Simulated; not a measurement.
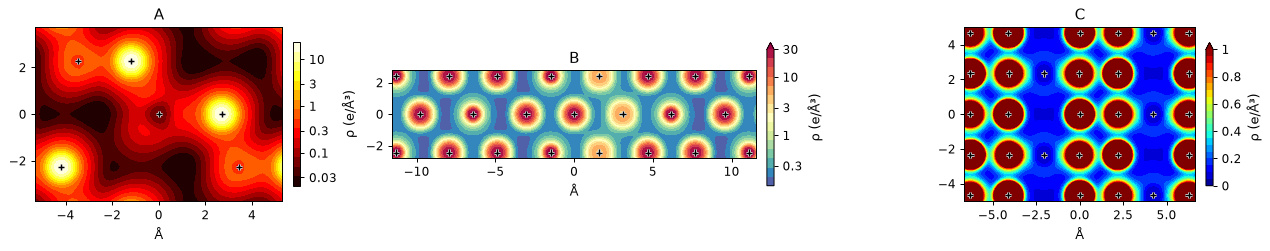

The valence charge density (pseudo) of 3 systems, each on a plane through atoms (crosses mark nuclei in the plane).

All numbers below come from DFT PBE, scalar-relativistic, plane waves, PAW.

System 1: AlB₂Sb₃, the (110) plane of the conventional cell. Space group P3m1; a generated structure, not necessarily the stable one.

```
CELL_PARAMETERS angstrom
3.92281 0.00000 0.00000
-1.96140 3.39725 0.00000
0.00000 0.00000 9.89961
ATOMIC_POSITIONS crystal
Al 0.00000 0.00000 0.00421
B 0.66667 0.33333 0.35012
B 0.33333 0.66667 0.65293
Sb 0.66667 0.33333 0.58140
Sb 0.00000 0.00000 0.27636
Sb 0.33333 0.66667 0.88497
```

System 2: Sc₂AlN₂, the (11̄0) plane of the conventional cell. Space group I4/mmm; a cell that goes back to a database of computed crystals (as listed there, or changed since), not necessarily the ambient phase; a generated structure, not necessarily the stable one; changed on purpose from its base cell (volume × 1.10, shape and atoms relaxed); computed pressure about −12 GPa in this cell; computed without spin polarisation.

System 3: Hf₄Ge₂W, the (11̄0) plane of the conventional cell. Space group P4/nmm; a generated structure, not necessarily the stable one.

Which map belongs to which system?

Answer. Panel A is system 1, AlB₂Sb₃: the plane holds Al, B and Sb. B–Sb (2.30 Å): the density is about 0.59 e/Å³ at the midpoint. Panel B is system 3, Hf₄Ge₂W: the plane holds Hf, Ge and W. W–W (2.85 Å): ρ at the midpoint is about 0.37 e/Å³. Panel C is system 2, Sc₂AlN₂: the plane holds Sc, Al and N. Al–N (2.03 Å): the density is about 0.52 e/Å³ at the midpoint.

Wall time of the runs: PBE fixed-volume relaxation (5 atoms), 1.8 min; PBE cell relaxation (2 runs, 6 to 14 atoms), 2.7 to 16 min each. They ran on one thread of Intel Xeon at 2.7 GHz. Launch command: `dft run input.yaml --threads 1 --pin off --max-ram 2560MiB --backend cpu --events-out ev --progress --plain --runs-dir out`. Each time covers all that its run computed. The hosts were shared, and the program was a development build.
